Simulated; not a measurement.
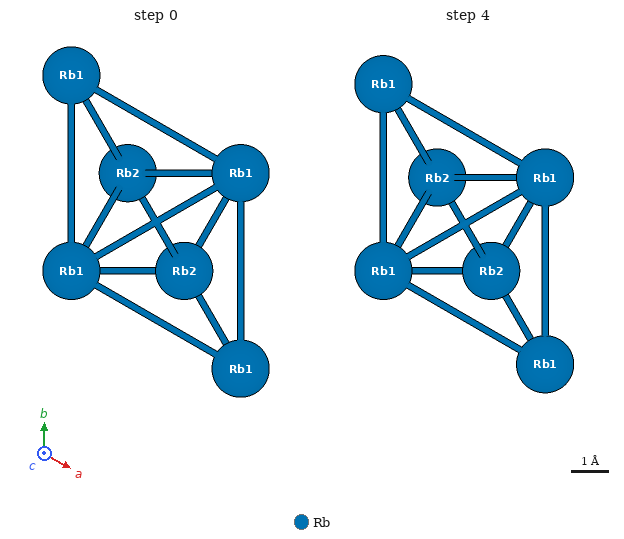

The structure of crystalline Rb (built on the samarium (9R)_166 type) before (left) and after (right) a relaxation, at one scale.

The picture is a ball-and-stick view of the conventional cell (3 times the calculation's cell), seen along the c axis. Lengths and directions refer to the drawn axes.

Case: samarium (9R) type (R-3m, No. 166).

All numbers below come from DFT PBE, scalar-relativistic, plane waves, PAW. (plane-wave cutoff 420 eV; k-point mesh 12 × 12 × 12; occupations gaussian; smearing width 0.1 eV; no spin polarisation; cell and atoms relaxed; force threshold 0.01 eV/Å; at most 80 steps)

Summarise the run.

Answer. After 3 accepted moves (4 points after the start) the energy has fallen by 41.4 meV per cell of the calculation. The largest force component goes from 0.00055 to under 0.0001 eV/Å. The pressure goes from −0.29 to −0.01 GPa. At 1 point the geometry stayed and the basis and grid were re-selected for the new cell (energy shift of less than 0.05 meV per cell of the calculation at most each time). The atoms keep their places relative to the cell (all moves are under 0.005 Å). The drawn cell changes as follows: a = b 5.317 → 5.081 Å (−4.4 %), c 38.548 → 36.940 Å (−4.2 %); the volume changes by −12.5 %. Some distances before and after: Rb–Rb 5.317 → 5.081 Å, Rb–Rb 5.270 → 5.044 Å. The space group stays R-3m (No. 166).

Run time: the PBE cell relaxation behind this (3 atoms in its input) took 3.1 min of wall time on one thread (processor not recorded). The program was a development build.
